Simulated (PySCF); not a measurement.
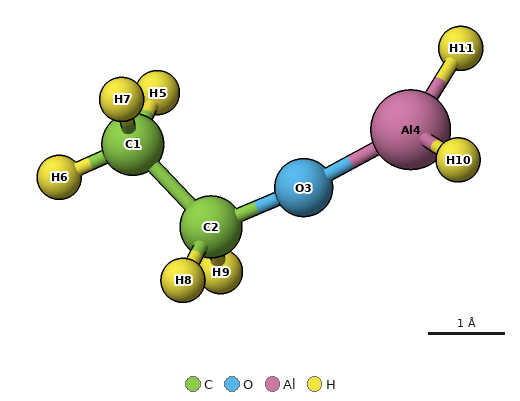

**Figure 1.** The input geometry (ball-and-stick view, seen at a tilt; atoms are numbered from 1 in the order of the input). Sticks mark near contacts.

C₂H₇AlO: core-level calculation

C₂H₇AlO, computed with delta-SCF UKS B3LYP, pcX-2 on the ionised atom, pcseg-1 elsewhere, spin-free X2C (PySCF 2.14.0).

Figures and captions count atoms from 1; the log counts them from 0 in places.

**Input**
```
{"job": {"kind": "xps", "xc": "B3LYP"}, "charge": 0, "multiplicity": 1}
C     -1.584919     0.205505     0.042633
C     -0.509530    -0.520932    -0.741690
O      0.760106    -0.158751    -0.337385
Al     2.234118     0.350874     0.274191
H     -1.503198     1.294120    -0.099273
H     -2.588150    -0.111525    -0.281725
H     -1.489133    -0.008142     1.118686
H     -0.643952    -1.614179    -0.629035
H     -0.630456    -0.302893    -1.819821
H      3.223258    -0.741494     0.858092
H      2.589136     1.895280     0.230533
```

The first line tells a small driver script what to run in PySCF; the rest is the geometry in Å.

Command:
```bash
OMP_NUM_THREADS=1 python <driver script> task.json out
```

**Log**
```
ground state, core basis on atom 0 (C), 126 functions
  cycle   1  E = -398.47787917  |g| = 7.53e-01
  cycle   2  E = -398.04727574  |g| = 1.61e+00
  cycle   3  E = -398.58809704  |g| = 1.42e-01
  cycle   4  E = -398.59184588  |g| = 6.95e-02
  cycle   5  E = -398.59294996  |g| = 7.54e-03
  cycle   6  E = -398.59296449  |g| = 2.03e-03
  cycle   7  E = -398.59296488  |g| = 6.03e-04
  cycle   8  E = -398.59296513  |g| = 8.24e-05
  E(ground) = -398.59248564 Eh
hole in C 1s of atom 0
  cycle   1  E = -387.35980557  |g| = 1.51e+00
  cycle   2  E = -386.93941394  |g| = 1.67e+00
[... 7 cycles left out ...]
  E(ion) = -387.90702305 Eh   <S^2> = 0.7598   hole on atom = 1.000   binding energy = 290.766 eV
ground state, core basis on atom 1 (C), 126 functions
[... 5 cycles left out ...]
  E(ground) = -398.59376402 Eh
hole in C 1s of atom 1
[... 10 cycles left out ...]
  E(ion) = -387.85023274 Eh   <S^2> = 0.7606   hole on atom = 1.000   binding energy = 292.346 eV
ground state, core basis on atom 2 (O), 126 functions
[... 6 cycles left out ...]
  E(ground) = -398.62398374 Eh
hole in O 1s of atom 2
[... 8 cycles left out ...]
  E(ion) = -378.88370038 Eh   <S^2> = 0.7568   hole on atom = 1.000   binding energy = 537.160 eV
ground state, core basis on atom 3 (Al), 137 functions
[... 6 cycles left out ...]
  E(ground) = -398.64014840 Eh
hole in Al 1s of atom 3
[... 7 cycles left out ...]
  cycle   8  E = -341.08415298  |g| = 8.10e-04
  cycle   9  E = -341.08415356  |g| = 3.52e-04
  E(ion) = -341.08405823 Eh   <S^2> = 0.7520   hole on atom = 1.000   binding energy = 1566.181 eV
hole in Al 2p of atom 3
  cycle   1  E = -395.39796321  |g| = 1.07e+00
  cycle   2  E = -395.37928481  |g| = 8.85e-01
  cycle   3  E = -395.59168831  |g| = 3.86e-01
  cycle   4  E = -395.65728841  |g| = 1.01e-01
  cycle   5  E = -395.66049809  |g| = 4.09e-02
  cycle   6  E = -395.66129002  |g| = 1.00e-02
  cycle   7  E = -395.66134113  |g| = 1.40e-03
  cycle   8  E = -395.66134220  |g| = 4.30e-04
  E(ion) = -395.66124510 Eh   <S^2> = 0.7543   hole on atom = 1.003   binding energy = 81.060 eV
  2p3/2 = 80.771 eV   2p1/2 = 81.227 eV
```

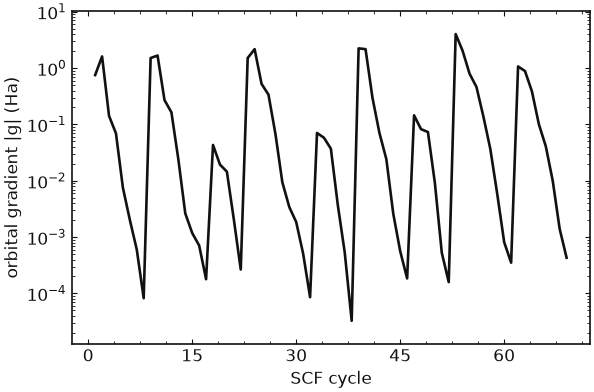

**Figure 2.** Convergence of the self-consistent field: orbital gradient |g| against the SCF cycle. All cycles printed in the log are drawn one after another.

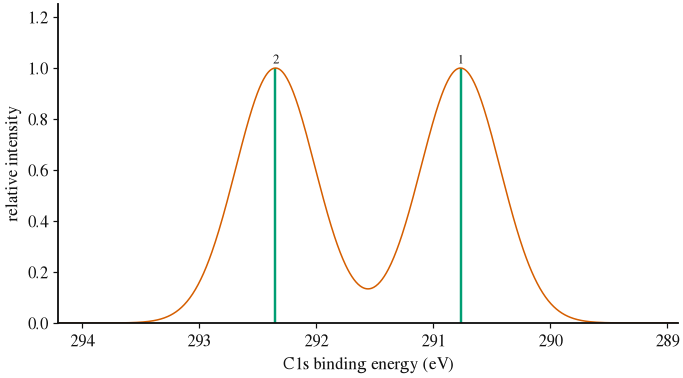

**Figure 3.** C1s binding energies by ΔSCF of the atoms computed, labelled by atom number, with a Gaussian envelope of 0.8 eV full width. They run from 290.77 eV (atom 1) to 292.35 eV (atom 2).

**Results in brief**

```json
{"quantity": "outcome", "value": "converged"}
{"quantity": "hardware", "value": "1 CPU thread, shared host"}
{"quantity": "wall time", "value": "33 s"}
{"quantity": "peak memory", "value": "0.49 GiB"}
```

Hardware used: one thread of Arm Neoverse N1. The machine was shared with other jobs.
